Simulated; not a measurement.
**Run report: PH2, single-point calculation**

PH2, multiplicity 4, computed with CCSD/3-21G, UHF.

The geometry is that of the parent species in another charge or spin state. The geometry comes from this level: GFN2-xTB.

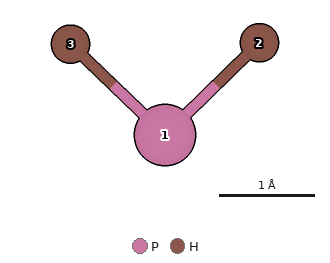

Fig. 1: The structure (ball-and-stick view, seen on its broad side; atoms are numbered from 1 in the order of the input).

**The input**
```yaml
crystal:
  periodic: [false, false, false]
  atoms:
    - {symbol: P, position_ang: [0.514470, -0.302750, 0.252680]}
    - {symbol: H, position_ang: [0.111510, 1.027360, 0.172420]}
    - {symbol: H, position_ang: [-0.625980, -0.724620, -0.425100]}
basis:
  gaussian: {orbitals: 3-21G.json}
magnetization: {spin_polarized: true, initial_magnetization: 3}
correlation: {method: ccsd, frozen_orbitals: {H: 0, P: 5}}
accuracy: high
scf: {omitted_lower_state_checks: [cluster_reference, increment]}
```

Hardware: 1 thread of Arm Neoverse V1, 24 GiB of memory available, shared host.

Launched with:
```bash
dft run molecule.yaml --threads 1 --pin off --max-ram 2610MiB --events-out events.jsonl --progress --plain --runs-dir runs
```

**Log**
```
Functional definition: HF
  name "HF"
  exchange = exact_x
  correlation = 0
these checks for a lower state are left out or cut short: cluster_reference, increment
323 factors; integrals over basis functions are off by at most 2.1e-9 eV
mean field evaluation 1: about -9248.3321 eV, gradient 5.8e0 eV
mean field evaluation 2: about -9248.3445 eV, gradient 5.8e0 eV
mean field evaluation 4: about -9248.6837 eV, gradient 5.3e-1 eV
mean field evaluation 8: about -9248.6885 eV, gradient 9.0e-7 eV
mean field evaluation 16: about -9248.6547 eV, gradient 4.9e-1 eV
mean field -9248.68851832 eV, -339.8830340620 hartree, gradient 9.4e-9 eV, S^2 3.752518; 2 other end points of the search recorded, 0 dependent functions left out
5 core orbitals not correlated: weight in the atoms' cores, before any rotation towards them, 1.000 or more for the frozen orbitals, at most 0.000 for the correlated occupied ones
reference -9248.68851832 eV, -339.8830340620 hartree; 5, 2 occupied and 7, 10 virtual orbitals, 323 factors
second order -1.01418202 eV of doubles, -0.00000000 eV of singles
cycle   1  -1.29208396 eV  change   -2.8e-1 eV  update   4.9e-2
cycle   2  -1.45616424 eV  change   -1.6e-1 eV  update   2.7e-2
cycle   3  -1.47725185 eV  change   -2.1e-2 eV  update   1.2e-2
cycle   4  -1.48745809 eV  change   -1.0e-2 eV  update   5.4e-3
cycle   5  -1.48558446 eV  change    1.9e-3 eV  update   1.5e-3
cycle   6  -1.48728424 eV  change   -1.7e-3 eV  update   3.8e-4
cycle   7  -1.48699024 eV  change    2.9e-4 eV  update   9.8e-5
cycle   8  -1.48693555 eV  change    5.5e-5 eV  update   2.0e-5
cycle   9  -1.48697132 eV  change   -3.6e-5 eV  update   5.5e-6
cycle  10  -1.48696172 eV  change    9.6e-6 eV  update   1.7e-6
cycle  11  -1.48696202 eV  change   -3.0e-7 eV  update   3.9e-7
cycle  12  -1.48696215 eV  change   -1.3e-7 eV  update   2.6e-7
cycle  13  -1.48696186 eV  change    2.9e-7 eV  update   1.7e-7
cycle  14  -1.48696225 eV  change   -3.9e-7 eV  update   1.3e-7
cycle  15  -1.48696202 eV  change    2.4e-7 eV  update   7.4e-8
cycle  16  -1.48696205 eV  change   -3.2e-8 eV  update   2.4e-8
cycle  17  -1.48696204 eV  change    5.4e-9 eV  update   1.2e-8
cycle  18  -1.48696189 eV  change    1.6e-7 eV  update   4.0e-8
cycle  19  -1.48696179 eV  change    9.6e-8 eV  update   1.6e-8
cycle  20  -1.48696179 eV  change    2.7e-9 eV  update   2.6e-9
cycle  21  -1.48696179 eV  change   -4.2e-9 eV  update   1.2e-9
cycle  22  -1.48696179 eV  change  -2.1e-10 eV  update  2.6e-10
Total energy: -9250.17548011 eV, -339.9376789001 hartree
Checks for a lower state left out: cluster_reference, increment
```

**Results in brief**

```json
{"quantity": "outcome", "value": "converged"}
{"quantity": "total energy", "value": "−339.937679 hartree"}
{"quantity": "SCF energy", "value": "−339.883034 hartree"}
{"quantity": "MP2 energy", "value": "−339.920305 hartree"}
{"quantity": "CCSD energy", "value": "−339.937679 hartree"}
{"quantity": "correlation energy", "value": "−0.054645 hartree"}
{"quantity": "basis functions", "value": "17"}
{"quantity": "T1 diagnostic", "value": "0.011"}
{"quantity": "⟨S²⟩", "value": "3.753"}
{"quantity": "SCF solution under orbital rotations", "value": "stable"}
{"quantity": "peak memory", "value": "0.08 GiB"}
```

Time and hardware: the run behind this (3 atoms in its input) needed 0.26 s of wall time on one thread of Arm Neoverse V1. The machine was shared with other jobs. The program was a development build.
